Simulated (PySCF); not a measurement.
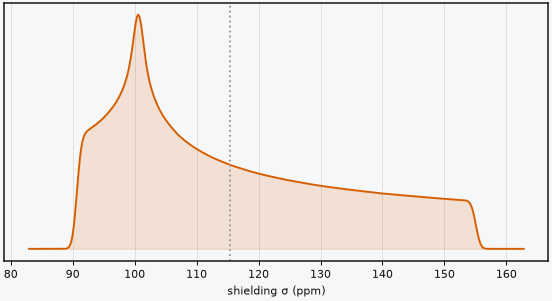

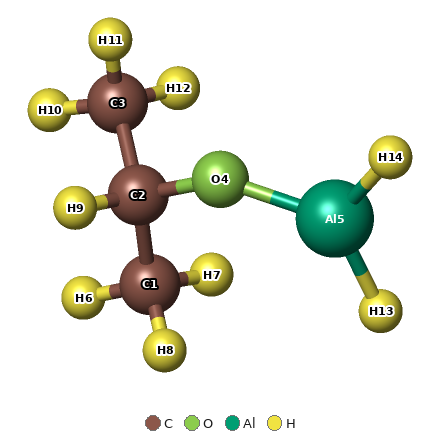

Static powder pattern (¹³C) from GIAO shielding tensors of C₃H₉AlO, SMILES CC(C)[O][AlH2], singlet, PBE0/pcSseg-1 (IEF-PCM chloroform) in PySCF 2.14.0, at a PBE0-D3(BJ)/def2-SVP geometry (no frequency check); absolute shielding, one fixed geometry of the isolated molecule without any motion, no dipolar terms. The dotted line is the isotropic value; skew is 3(σiso − σ22)/span.

The pattern belongs to C2. Give the principal values, span and skew.

C2: σ11, σ22, σ33 = 91, 101, 155 ppm, isotropic 115, span 64 ppm, skew 0.69.

Note: one conformer of a flexible molecule.

The PBE0/pcSseg-1 NMR shielding run behind this (14 atoms in its input) took 36 s on one thread (processor not recorded).
